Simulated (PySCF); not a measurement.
# Spin–spin coupling calculation of C₅H₉AlN₂

System: C₅H₉AlN₂, SMILES C[CH2][AlH2-][N+]#CCC#N.
Method: PBE0/6-311G** indirect spin-spin coupling, non-relativistic, gas phase (PySCF 2.14.0).

The geometry comes from this level: GFN2-xTB. It belongs to a series of runs on one base structure; here: PBE0/6-311G**; grid level 4; damp 0.2. Figures and captions count atoms from 1; the log counts them from 0 in places.

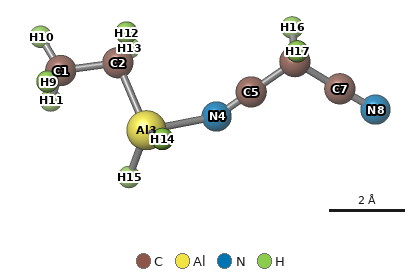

The input geometry (ball-and-stick view, seen at a tilt; atoms are numbered from 1 in the order of the input). Sticks mark near contacts. Bond lengths as drawn: Al–C 2.02 Å, Al–H 1.55 to 1.57 Å, Al–N 1.99 Å, C–C 1.43 to 1.54 Å, C–H 1.09 to 1.10 Å and C–N 1.14 to 1.15 Å.

### The input
```
{"job": {"kind": "j", "xc": "PBE0", "basis": "6-311G**", "scf": {"damp": 0.2}, "grid": 4}, "charge": 0, "multiplicity": 1}
C     -3.181321     0.564491    -0.013860
C     -1.646167     0.668794    -0.001837
Al    -1.008840    -1.148735     0.612710
N      0.886463    -0.946342     0.023858
C      1.853575    -0.344919     0.166692
C      3.073364     0.392883     0.330652
C      4.222391    -0.435087     0.007985
N      5.134013    -1.070361    -0.244015
H     -3.556863     0.355339     0.988497
H     -3.653885     1.481922    -0.370465
H     -3.499409    -0.255498    -0.659630
H     -1.363686     1.497611     0.665502
H     -1.322630     0.986395    -1.004991
H     -0.604932    -1.320919     2.120237
H     -1.556730    -2.408651    -0.103806
H      3.066119     1.270328    -0.327223
H      3.151540     0.724778     1.372821
```

The first line tells a small driver script what to run in PySCF; the rest is the geometry in Å.

Hardware: 1 CPU thread, shared host.

Command:
```bash
OMP_NUM_THREADS=1 python <driver script> task.json out
```

### Output
```
damping 0.20 in the first 6 cycles
final grid: 368856 points
cycle   1  E = -547.2678572311  dE =  8.589e-01  |g| = 7.354e-01  |ddm| = 3.316e+00
cycle   2  E = -547.0451936587  dE =  2.227e-01  |g| = 1.289e+00  |ddm| = 1.385e+00
cycle   3  E = -546.4734191209  dE =  5.718e-01  |g| = 2.065e+00  |ddm| = 1.896e+00
cycle   4  E = -544.7276011091  dE =  1.746e+00  |g| = 3.323e+00  |ddm| = 4.611e+00
cycle   5  E = -543.0881847789  dE =  1.639e+00  |g| = 4.338e+00  |ddm| = 5.639e+00
cycle   6  E = -514.7810347631  dE =  2.831e+01  |g| = 9.324e+00  |ddm| = 1.319e+01
cycle   7  E = -499.2385098620  dE =  1.554e+01  |g| = 9.944e+00  |ddm| = 1.565e+01
cycle   8  E = -540.0756214587  dE = -4.084e+01  |g| = 3.461e+00  |ddm| = 1.060e+01
cycle   9  E = -513.8197531511  dE =  2.626e+01  |g| = 6.464e+00  |ddm| = 1.319e+01
cycle  10  E = -547.0605982006  dE = -3.324e+01  |g| = 1.205e+00  |ddm| = 1.193e+01
cycle  11  E = -547.0974459098  dE = -3.685e-02  |g| = 1.003e+00  |ddm| = 1.375e+00
cycle  12  E = -547.3483658225  dE = -2.509e-01  |g| = 4.253e-01  |ddm| = 7.806e-01
cycle  13  E = -547.3806819678  dE = -3.232e-02  |g| = 3.411e-01  |ddm| = 3.738e-01
cycle  14  E = -547.4096763456  dE = -2.899e-02  |g| = 1.378e-01  |ddm| = 3.071e-01
cycle  15  E = -547.4146977565  dE = -5.021e-03  |g| = 5.203e-02  |ddm| = 1.622e-01
cycle  16  E = -547.4154456372  dE = -7.479e-04  |g| = 1.231e-02  |ddm| = 5.431e-02
cycle  17  E = -547.4154756545  dE = -3.002e-05  |g| = 4.213e-03  |ddm| = 1.006e-02
cycle  18  E = -547.4154797306  dE = -4.076e-06  |g| = 6.204e-04  |ddm| = 3.133e-03
cycle  19  E = -547.4154797724  dE = -4.182e-08  |g| = 5.748e-04  |ddm| = 9.083e-04
cycle  20  E = -547.4154798451  dE = -7.261e-08  |g| = 1.040e-04  |ddm| = 4.317e-04
cycle  21  E = -547.4154798475  dE = -2.461e-09  |g| = 4.189e-05  |ddm| = 1.086e-04
cycle  22  E = -547.4154798480  dE = -4.759e-10  |g| = 3.890e-06  |ddm| = 4.436e-05
converged SCF energy = -547.4154798480

Indirect spin-spin couplings (Hz)
  i      j    bonds     total        FC       PSO       DSO        SD
  0 C    1 C    1     23.897    23.612     0.126     0.160         -
  0 C    2 Al   2     -3.398    -3.499     0.090     0.011         -
  0 C    3 N    3     -1.416    -1.423    -0.011     0.013     0.005
  0 C    8 H    1    113.018   111.077     1.295     0.646         -
  0 C    9 H    1    117.407   115.584     1.212     0.611         -
  0 C   10 H    1    115.291   113.434     1.213     0.644         -
  0 C   11 H    2     -5.303    -5.384     0.254    -0.173         -
  0 C   12 H    2     -5.692    -5.758     0.232    -0.166         -
  0 C   13 H    3     -0.601    -0.506     0.074    -0.169         -
  0 C   14 H    3      1.963     1.977     0.007    -0.020         -
  1 C    2 Al   1     89.043    90.706    -1.766     0.102         -
  1 C    3 N    2     -2.403    -2.499     0.025    -0.021     0.092
  1 C    4 C    3      1.212     1.316    -0.107     0.003         -
  1 C    5 C    4     -0.606    -0.604    -0.002    -0.000         -
  1 C    6 C    5      1.201     1.199     0.013    -0.011         -
  1 C    8 H    2     -2.037    -2.133     0.279    -0.183         -
  1 C    9 H    2     -4.447    -4.485     0.285    -0.247         -
  1 C   10 H    2     -2.240    -2.348     0.283    -0.175         -
  1 C   11 H    1    110.088   107.669     1.625     0.795         -
  1 C   12 H    1    111.083   108.681     1.604     0.799         -
  1 C   13 H    2      7.260     7.476    -0.038    -0.178         -
  1 C   14 H    2      6.501     6.710    -0.001    -0.207         -
  1 C   15 H    5      1.554     1.523    -0.019     0.050         -
  2 Al   3 N    1      9.987     9.224     0.789    -0.056     0.031
  2 Al   4 C    2     -2.919    -3.133     0.290    -0.076         -
  2 Al   5 C    3      0.896     0.895     0.039    -0.038         -
  2 Al   6 C    4     -1.679    -1.679     0.021    -0.022         -
  2 Al   8 H    3      2.386     2.365    -0.049     0.070         -
  2 Al   9 H    3     17.181    17.172     0.354    -0.345         -
  2 Al  10 H    3      4.451     4.482    -0.118     0.087         -
  2 Al  11 H    2     -4.987    -4.646    -0.199    -0.142         -
  2 Al  12 H    2     -5.119    -4.897    -0.061    -0.161         -
  2 Al  13 H    1    203.075   204.227    -1.460     0.308         -
  2 Al  14 H    1    231.473   232.780    -1.591     0.284         -
  2 Al  15 H    4     -1.446    -1.423     0.129    -0.151         -
  2 Al  16 H    4     -1.689    -1.675     0.077    -0.091         -
  3 N    4 C    1    -35.466   -27.019    -1.806    -0.042    -6.599
  3 N    5 C    2      1.434     1.202     0.282     0.058    -0.108
  3 N    6 C    3     -0.923    -0.873    -0.048     0.016    -0.018
  3 N    9 H    4     -1.205    -1.222    -0.062     0.071     0.007
  3 N   11 H    3      0.185     0.172     0.006    -0.013     0.021
  3 N   12 H    3     -0.121    -0.116     0.034    -0.080     0.041
  3 N   13 H    2     -4.061    -4.045     0.033    -0.067     0.019
  3 N   14 H    2     -3.966    -3.927     0.043    -0.009    -0.073
  3 N   15 H    3     -1.503    -1.359    -0.356     0.173     0.039
  3 N   16 H    3     -1.798    -1.653    -0.351     0.174     0.032
  4 C    5 C    1     74.902    76.348    -1.703     0.257         -
  4 C    6 C    2     -8.691    -8.691    -0.075     0.076         -
  4 C    7 N    3     -0.581    -0.521    -0.056     0.024    -0.028
  4 C    9 H    5      0.453     0.497     0.113    -0.157         -
  4 C   12 H    4     -0.278    -0.205    -0.119     0.046         -
  4 C   13 H    3      2.724     2.813    -0.024    -0.064         -
  4 C   14 H    3      4.658     4.509     0.505    -0.356         -
  4 C   15 H    2    -12.643   -12.610     0.002    -0.035         -
  4 C   16 H    2    -12.541   -12.522    -0.000    -0.019         -
  5 C    6 C    1     69.746    70.660    -1.163     0.250         -
  5 C    7 N    2      2.977     2.724     0.294     0.069    -0.110
  5 C    9 H    6     -0.196    -0.178     0.072    -0.090         -
  5 C   13 H    4     -1.206    -1.191     0.034    -0.049         -
  5 C   14 H    4     -0.187    -0.119     0.126    -0.195         -
  5 C   15 H    1    132.578   131.067     0.668     0.844         -
  5 C   16 H    1    131.424   129.909     0.669     0.845         -
  6 C    7 N    1    -18.231   -11.105    -0.906    -0.008    -6.212
  6 C    9 H    7      0.468     0.478     0.071    -0.081         -
  6 C   12 H    6     -0.174    -0.185     0.032    -0.021         -
  6 C   13 H    5      0.410     0.399     0.040    -0.029         -
  6 C   14 H    5      0.547     0.575     0.052    -0.080         -
  6 C   15 H    2    -12.738   -12.805     0.113    -0.046         -
  6 C   16 H    2    -13.052   -13.121     0.113    -0.044         -
  7 N   15 H    3     -0.820    -0.706    -0.364     0.209     0.040
  7 N   16 H    3     -0.828    -0.711    -0.366     0.209     0.039
  8 H    9 H    2    -12.336   -12.208     2.501    -2.628         -
  8 H   10 H    2    -12.668   -12.620     2.404    -2.452         -
  8 H   11 H    3      3.660     3.647     0.423    -0.410         -
  8 H   12 H    3     14.413    14.795     2.348    -2.730         -
  8 H   13 H    4     -0.309    -0.236    -0.237     0.164         -
  8 H   14 H    4     -0.317    -0.161     0.113    -0.270         -
  9 H   10 H    2    -12.256   -12.121     2.484    -2.619         -
  9 H   11 H    3      3.416     3.472     0.473    -0.529         -
  9 H   12 H    3      5.344     5.361     0.315    -0.333         -
  9 H   13 H    4     -0.687    -0.350     0.812    -1.149         -
  9 H   14 H    4     -0.678    -0.435     0.848    -1.090         -
  9 H   15 H    7      0.367     0.405     0.159    -0.197         -
 10 H   11 H    3     13.757    14.137     2.357    -2.738         -
 10 H   12 H    3      2.600     2.615     0.542    -0.557         -
 10 H   13 H    4     -0.485     0.036     0.477    -0.998         -
 10 H   14 H    4      0.221    -0.076    -0.739     1.036         -
 11 H   12 H    2    -13.697   -13.977     2.096    -1.817         -
 11 H   13 H    3      0.634     0.755    -0.039    -0.082         -
 11 H   14 H    3      2.736     3.558     1.071    -1.893         -
 12 H   13 H    3      3.180     3.901     0.957    -1.678         -
 12 H   14 H    3     -0.756    -0.396     0.382    -0.742         -
 13 H   14 H    2      8.229     9.393     0.564    -1.729         -
 13 H   15 H    5      2.127     2.251     0.494    -0.619         -
 13 H   16 H    5      4.288     4.195    -0.181     0.275         -
 14 H   15 H    5     -0.262    -0.002     0.486    -0.747         -
 14 H   16 H    5      0.201     0.502     0.482    -0.783         -
 15 H   16 H    2    -19.060   -18.862     2.213    -2.411         -
```

### Key numbers

| quantity | value |
| --- | --- |
| outcome | converged |
| total energy | −547.415480 hartree |
| HOMO | −6.77 eV |
| LUMO | −1.76 eV |
| dipole moment | 5.79 D |
| wall time | 2.9 min |
| peak memory | 0.98 GiB |

### Remarks

Settings chosen away from the usual ones: PBE0/6-311G**; grid level 4; damp 0.2.

Hardware used: one thread of Intel Xeon at 2.7 GHz. The machine was shared with other jobs.
